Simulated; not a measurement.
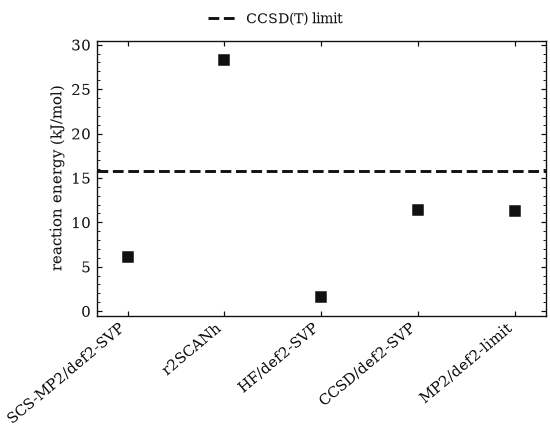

Electronic reaction energy of B₂GeH₆ (B[BH][GeH3]) + CH₄ (C) → CH₇BGe (C[BH][GeH3]) + BH₃ (B) (SMILES in brackets) at several levels (functionals in def2-TZVPP unless a basis is named), isolated molecules at PBE0-D4 triple-zeta geometries, minima by their frequencies, no zero-point or thermal terms. The line is frozen-core CCSD(T) at the basis limit (MP2 extrapolated from triple and quadruple zeta, plus CCSD(T) less MP2 in a smaller set). The distance of SCS-MP2/def2-SVP, HF/def2-SVP and CCSD/def2-SVP to the limit includes basis error.

Question: What do zero-point energy and temperature add?

Answer: Zero-point change −4.9 kJ/mol; at 298.15 K and 1 bar the CCSD(T) limit plus thermal terms gives an enthalpy of reaction of 10.8 and a free energy of 9.9 kJ/mol (harmonic PBE0-D4 modes, ideal gas).

Question: Give the values.

Answer:
```tsv
level	kJ/mol	less CCSD(T) limit
SCS-MP2/def2-SVP	6.1	−9.6
r2SCANh	28.3	12.6
HF/def2-SVP	1.6	−14.1
CCSD/def2-SVP	11.4	−4.3
MP2/def2-limit	11.3	−4.5
CCSD(T) limit	15.8	0.0
```

Known limits of this run: no scalar relativity up to krypton; outer-core shells are correlated without core-valence functions, which makes the correlated values less sure.
